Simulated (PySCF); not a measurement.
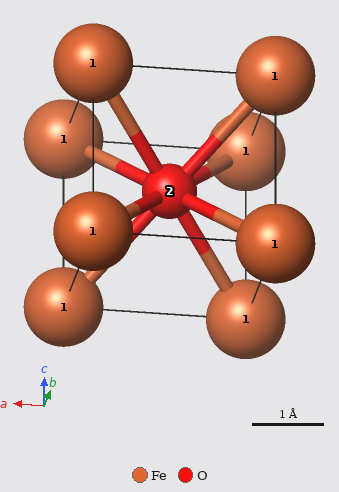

Fig. 1: The input geometry (ball-and-stick view of the cell of the calculation, seen at an oblique angle; atoms are numbered from 1 in the order of the input). An atom can appear more than once, as a periodic image. Near neighbours in the periodic cell (some may lie outside the picture): Fe has 8 O at 2.26 Å; O has 8 Fe at 2.26 Å.

**Run report: FeO, charges calculation**

FeO (Pm-3m, 2 atoms in the cell), computed with Kohn-Sham DFT of a periodic cell in Gaussian orbitals, LDA, DZVP-MOLOPT-SR/GTH-PBE, spin-polarised (PySCF 2.14.0).

The structure was built on a prototype by a generator; it need not be a known phase. The run did not end well. It belongs to a series of runs on one base structure; here: functional = LDA.

Input file
```python
import json
import numpy as np
from pyscf.pbc import gto, scf, dft, df

cell = gto.Cell()
cell.basis = {'Fe': 'DZVP-MOLOPT-SR-GTH-q16', 'O': 'DZVP-MOLOPT-SR-GTH-q6'}
cell.pseudo = {'Fe': 'GTH-PBE-q16', 'O': 'GTH-PBE-q6'}
cell.fromfile('FeO.cif')
cell.ke_cutoff = 311  # hartree
cell.exp_to_discard = 0.02
cell.precision = 1e-08
cell.space_group_symmetry = True
cell.symmorphic = False
cell.max_memory = 5040  # MB
cell.verbose = 4
cell.build()

res = {}
kpts = cell.make_kpts([2, 2, 2], space_group_symmetry=True, time_reversal_symmetry=False)
cell.space_group_symmetry = False  # the mesh holds the operations; no search on the supercells of the integral code
mf = dft.KUKS(cell, kpts, xc='LDA_X,LDA_C_PW')
mf = mf.multigrid_numint()
mf = mf.smearing(sigma=0.00183747, method='fermi')  # hartree
mf.conv_tol = 1e-07
mf.max_cycle = 60
mf.damp = 0.85
mf.diis_start_cycle = 12

# start: the atomic guess with the open shell of each site polarised
moments = [3.0, 0.0]
shells = ['d', 'p']
dm = mf.get_init_guess()
dm = dm[0] + dm[1]
pop = np.einsum('kij,kji->i', dm, mf.get_ovlp()).real / len(dm)
p = np.zeros(cell.nao)
for i in range(cell.natm):
    idx = [j for j, l in enumerate(cell.ao_labels(fmt=None)) if l[0] == i and l[2][-1] == shells[i]]
    p[idx] = np.clip(moments[i] / max(pop[idx].sum(), 0.1), -1, 1)
w = (p[:, None] + p) / 2
dm0 = np.array([dm * (1 + w) / 2, dm * (1 - w) / 2])

# first stage: moment held at 4 a cell, wide smearing
sigma, tol, cycles = mf.sigma, mf.conv_tol, mf.max_cycle
mf.nelec = (13 * 8, 9 * 8)
mf.fix_spin, mf.sigma, mf.conv_tol, mf.max_cycle = True, 0.01, 1e-4, 20
mf.kernel(dm0)
dm0 = mf.make_rdm1()
mf.fix_spin, mf.sigma, mf.conv_tol, mf.max_cycle = False, sigma, tol, cycles

mf.kernel(dm0)
res.update(converged=bool(mf.converged), e_tot=mf.e_tot, nelec=cell.nelectron, nao=cell.nao, mesh=list(map(int, cell.mesh)), a=cell.lattice_vectors().tolist(), coords=cell.atom_coords().tolist(),
           mo_energy=[[x.tolist() for x in s] for s in mf.mo_energy], mo_occ=[[x.tolist() for x in s] for s in mf.mo_occ])
res.update(e_free=mf.e_free, e_zero=mf.e_zero)
res.update(kpts=kpts.kpts_scaled_ibz.tolist(), weights=kpts.weights_ibz.tolist())
res['parts'] = {k: float(np.real(v)) for k, v in mf.scf_summary.items() if np.isscalar(v)}
json.dump(res, open('results.json', 'w'))
if not mf.converged:
    raise SystemExit('SCF not converged')

print('levels (eV)')
for i, kp in enumerate(res['kpts'][:40]):
    for s in (0, 1):
        print('k %7.4f %7.4f %7.4f %s ' % (*kp, 'ud'[s]), ' '.join('%.3f' % (x * 27.211386) for x in res['mo_energy'][s][i][:19]))

mf = mf.to_khf()  # unfold to the whole mesh
kpts = mf.kpts
# Mulliken populations
dm, s = np.asarray(mf.make_rdm1()), np.asarray(mf.get_ovlp())
sites = cell.aoslice_by_atom()[:, 2:]
pop = np.einsum('skij,kji->si', dm, s).real / len(kpts)
res['moments'] = [(pop[0] - pop[1])[a0:a1].sum() for a0, a1 in sites]
tot = pop[0] + pop[1]
res['mulliken'] = [cell.atom_charge(i) - tot[a0:a1].sum() for i, (a0, a1) in enumerate(sites)]
print('Mulliken charges', np.round(res['mulliken'], 5))
print('Mulliken moments', np.round(res['moments'], 5))
res['meta_lowdin'] = mf.mulliken_meta()[1].tolist()
res['done'] = True
json.dump(res, open('results.json', 'w'))
```

File FeO.cif
```
data_FeO
_cell_length_a 2.61246963
_cell_length_b 2.61246963
_cell_length_c 2.61246963
_cell_angle_alpha 90.00000000
_cell_angle_beta 90.00000000
_cell_angle_gamma 90.00000000
_space_group_name_H-M_alt 'P1'
_space_group_name_Hall 'P 1'
_space_group_IT_number 1
loop_
_space_group_symop_operation_xyz
'x,y,z'
loop_
_atom_site_label
_atom_site_type_symbol
_atom_site_symmetry_multiplicity
_atom_site_Wyckoff_symbol
_atom_site_fract_x
_atom_site_fract_y
_atom_site_fract_z
_atom_site_occupancy
Fe1 Fe 1 a 0.0000000000 0.0000000000 0.0000000000 1
O1 O 1 a 0.5000000000 0.5000000000 0.5000000000 1
```

Machine: 4 threads of Arm Neoverse V1, 24 GiB of memory available, shared host.

Run as:
```bash
OMP_NUM_THREADS=4 python -u run.py > log
```

What the program printed
```
Discarded 0 diffused primitive functions, 0 contracted functions
time reversal: False
k-points in IBZ                         weights
  0:  0.000000,  0.000000,  0.000000    1/8
  1:  0.500000,  0.000000,  0.000000    3/8
  2:  0.500000,  0.500000,  0.000000    3/8
  3:  0.500000,  0.500000,  0.500000    1/8

******** <class 'pyscf.pbc.scf.smearing.SmearingKsymAdaptedKUKS'> ********
method = SmearingKsymAdaptedKUKS
initial guess = minao
damping factor = 0.85
level_shift factor = 0
DIIS = <class 'pyscf.scf.diis.CDIIS'>
diis_start_cycle = 12
diis_space = 8
diis_damp = 0
SCF conv_tol = 0.0001
SCF conv_tol_grad = None
SCF max_cycles = 20
direct_scf = True
direct_scf_tol = 1e-13

******** PBC SCF flags ********
N kpts (BZ) = 8
N kpts (IBZ) = 4
Exchange divergence treatment (exxdiv) = ewald
    madelung (= occupied orbital energy shift) = 0.2873589705121098
    Total energy shift due to Ewald probe charge = -1/2 * Nelec*madelung = -3.16094867563
DF object = <pyscf.pbc.df.fft.FFTDF object>
number of electrons per unit cell  alpha = 104 beta = 72
XC functionals = LDA_X,LDA_C_PW
small_rho_cutoff = 0
Uniform grid, mesh = [41 41 41]
Set gradient conv threshold to 0.01
nelec by numeric integration = [12.50451185  9.50280975]
init E= -138.703557572249
    sigma = 0.01  Optimized mu_alpha = 0.986758072109  entropy = 1.52415287439
    sigma = 0.01  Optimized mu_beta  = 0.826605885728  entropy = 1.52415287439
nelec by numeric integration = [13.  9.]
    Total E(T) = -134.671752305013  Free energy = -134.686993833757  E0 = -134.679373069385
cycle= 1 E= -134.671752305013  delta_E= 4.03  |g|= 11.8  |ddm|= 6.84
    sigma = 0.01  Optimized mu_alpha = 0.77954147851  entropy = 0.80192956275
    sigma = 0.01  Optimized mu_beta  = 0.685237790644  entropy = 0.80192956275
nelec by numeric integration = [13.  9.]
    Total E(T) = -138.539126020485  Free energy = -138.547145316113  E0 = -138.543135668299
cycle= 2 E= -138.539126020485  delta_E= -3.87  |g|= 4.54  |ddm|= 4.87
    sigma = 0.01  Optimized mu_alpha = 0.682549396473  entropy = 0.636871206178
    sigma = 0.01  Optimized mu_beta  = 0.621134606  entropy = 0.636871206178
nelec by numeric integration = [13.  9.]
    Total E(T) = -139.11417993902  Free energy = -139.120548651081  E0 = -139.117364295051
cycle= 3 E= -139.11417993902  delta_E= -0.575  |g|= 1.89  |ddm|= 2.46
    sigma = 0.01  Optimized mu_alpha = 0.649398642734  entropy = 0.702744330742
    sigma = 0.01  Optimized mu_beta  = 0.58498837323  entropy = 0.702744330742
nelec by numeric integration = [13.  9.]
    Total E(T) = -139.2184974385  Free energy = -139.225524881807  E0 = -139.222011160153
cycle= 4 E= -139.2184974385  delta_E= -0.104  |g|= 0.778  |ddm|= 0.533
    sigma = 0.01  Optimized mu_alpha = 0.634112775411  entropy = 0.862698117702
    sigma = 0.01  Optimized mu_beta  = 0.572691765329  entropy = 0.862698117702
nelec by numeric integration = [13.  9.]
    Total E(T) = -139.23816025448  Free energy = -139.246787235658  E0 = -139.242473745069
cycle= 5 E= -139.23816025448  delta_E= -0.0197  |g|= 0.311  |ddm|= 0.29
    sigma = 0.01  Optimized mu_alpha = 0.625126086659  entropy = 0.90606859573
    sigma = 0.01  Optimized mu_beta  = 0.567397507559  entropy = 0.90606859573
nelec by numeric integration = [13.  9.]
    Total E(T) = -139.241512013079  Free energy = -139.250572699036  E0 = -139.246042356057
cycle= 6 E= -139.241512013079  delta_E= -0.00335  |g|= 0.192  |ddm|= 0.163
    sigma = 0.01  Optimized mu_alpha = 0.619123669828  entropy = 0.904457513252
    sigma = 0.01  Optimized mu_beta  = 0.564469744578  entropy = 0.904457513252
nelec by numeric integration = [13.  9.]
    Total E(T) = -139.24305217882  Free energy = -139.252096753953  E0 = -139.247574466386
cycle= 7 E= -139.24305217882  delta_E= -0.00154  |g|= 0.133  |ddm|= 0.127
    sigma = 0.01  Optimized mu_alpha = 0.614984263784  entropy = 0.897968523959
    sigma = 0.01  Optimized mu_beta  = 0.562802050314  entropy = 0.897968523959
nelec by numeric integration = [13.  9.]
    Total E(T) = -139.243865924092  Free energy = -139.252845609332  E0 = -139.248355766712
cycle= 8 E= -139.243865924092  delta_E= -0.000814  |g|= 0.0957  |ddm|= 0.102
    sigma = 0.01  Optimized mu_alpha = 0.612071075474  entropy = 0.891080369238
    sigma = 0.01  Optimized mu_beta  = 0.561917112483  entropy = 0.891080369238
nelec by numeric integration = [13.  9.]
    Total E(T) = -139.244327969967  Free energy = -139.253238773659  E0 = -139.248783371813
cycle= 9 E= -139.244327969967  delta_E= -0.000462  |g|= 0.0732  |ddm|= 0.08
    sigma = 0.01  Optimized mu_alpha = 0.609976055107  entropy = 0.884650357424
    sigma = 0.01  Optimized mu_beta  = 0.561519155607  entropy = 0.884650357424
nelec by numeric integration = [13.  9.]
    Total E(T) = -139.244616396765  Free energy = -139.253462900339  E0 = -139.249039648552
cycle= 10 E= -139.244616396765  delta_E= -0.000288  |g|= 0.0592  |ddm|= 0.0624
    sigma = 0.01  Optimized mu_alpha = 0.608435225083  entropy = 0.878941233551
    sigma = 0.01  Optimized mu_beta  = 0.561416938212  entropy = 0.878941233551
nelec by numeric integration = [13.  9.]
    Total E(T) = -139.244812679696  Free energy = -139.253602092031  E0 = -139.249207385863
[... 56 further cycles ...]
cycle= 51 E= -139.249421557168  delta_E= 5e-06  |g|= 0.0066  |ddm|= 0.00619
    sigma = 0.00183747  Optimized mu = 0.584811232515  entropy = 0.784649765018
nelec by numeric integration = [12.813862  9.186138]
    Total E(T) = -139.249333169851  Free energy = -139.250774940255  E0 = -139.250054055053
cycle= 52 E= -139.249333169851  delta_E= 8.84e-05  |g|= 0.00539  |ddm|= 0.132
    sigma = 0.00183747  Optimized mu = 0.584798687029  entropy = 0.775789288163
nelec by numeric integration = [12.818736  9.181264]
    Total E(T) = -139.249346642047  Free energy = -139.25077213159  E0 = -139.250059386818
cycle= 53 E= -139.249346642047  delta_E= -1.35e-05  |g|= 0.00584  |ddm|= 0.0237
    sigma = 0.00183747  Optimized mu = 0.584916177859  entropy = 0.842984425274
nelec by numeric integration = [12.773042  9.226958]
    Total E(T) = -139.249249923209  Free energy = -139.250798881801  E0 = -139.250024402505
cycle= 54 E= -139.249249923209  delta_E= 9.67e-05  |g|= 0.00717  |ddm|= 0.224
    sigma = 0.00183747  Optimized mu = 0.584820630249  entropy = 0.794750493787
nelec by numeric integration = [12.808043  9.191957]
    Total E(T) = -139.249317459788  Free energy = -139.250777789978  E0 = -139.250047624883
cycle= 55 E= -139.249317459788  delta_E= -6.75e-05  |g|= 0.00613  |ddm|= 0.173
    sigma = 0.00183747  Optimized mu = 0.584833229645  entropy = 0.795555078474
nelec by numeric integration = [12.807511  9.192489]
    Total E(T) = -139.249316752284  Free energy = -139.250778560874  E0 = -139.250047656579
cycle= 56 E= -139.249316752284  delta_E= 7.08e-07  |g|= 0.00501  |ddm|= 0.00357
    sigma = 0.00183747  Optimized mu = 0.58484257003  entropy = 0.803715109678
nelec by numeric integration = [12.802493  9.197507]
    Total E(T) = -139.24930446205  Free energy = -139.250781264453  E0 = -139.250042863251
cycle= 57 E= -139.24930446205  delta_E= 1.23e-05  |g|= 0.0053  |ddm|= 0.0243
    sigma = 0.00183747  Optimized mu = 0.584840014076  entropy = 0.80020063961
nelec by numeric integration = [12.804693  9.195307]
    Total E(T) = -139.249309536487  Free energy = -139.250779881156  E0 = -139.250044708822
cycle= 58 E= -139.249309536487  delta_E= -5.07e-06  |g|= 0.00552  |ddm|= 0.0127
    sigma = 0.00183747  Optimized mu = 0.584758182199  entropy = 0.744475159554
nelec by numeric integration = [12.834339  9.165661]
    Total E(T) = -139.249394920766  Free energy = -139.250762871538  E0 = -139.250078896152
cycle= 59 E= -139.249394920766  delta_E= -8.54e-05  |g|= 0.00774  |ddm|= 0.143
    sigma = 0.00183747  Optimized mu = 0.584789202824  entropy = 0.568491437601
nelec by numeric integration = [12.897509  9.102491]
    Total E(T) = -139.249665816091  Free energy = -139.250710402053  E0 = -139.250188109072
cycle= 60 E= -139.249665816091  delta_E= -0.000271  |g|= 0.0154  |ddm|= 0.28
```

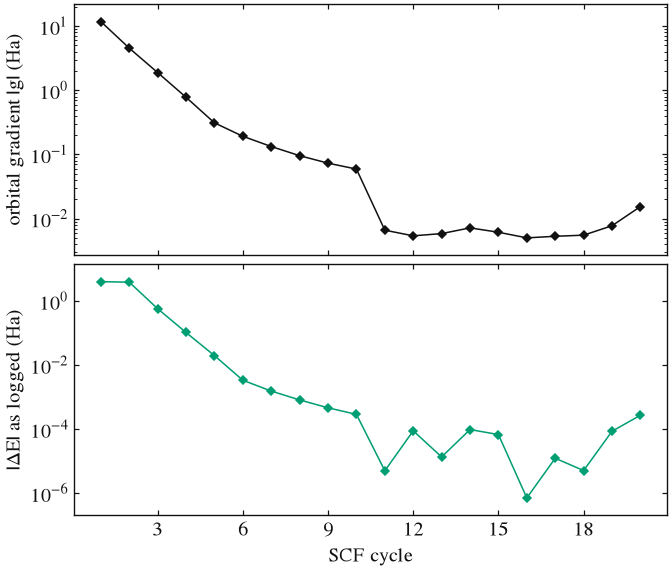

Fig. 2: Convergence of the self-consistent field: orbital gradient |g| and size of the energy change against the SCF cycle. All cycles printed in the log are drawn one after another.

```
SCF not converged.
SCF energy = -139.249665816091
SCF not converged
```

Outcome

- outcome: not converged
- space group (tolerance 0.01 Å): Pm-3m (221)
- electrons treated: 22
- free energy: −3789.2049 eV
- total energy: −3789.1764 eV
- Fermi energy: 15.913 eV
- gap on the k-point mesh: none (metallic)
- wall time: 4.3 min (CPU time 16 min)
- peak memory: 0.53 GiB

Diagnosis

The run did not converge. Its last values are not results. The SCF reached its limit of 60 cycles. Notes on the run: SCF not converged. Points of doubt noted for this run: coarse mesh.
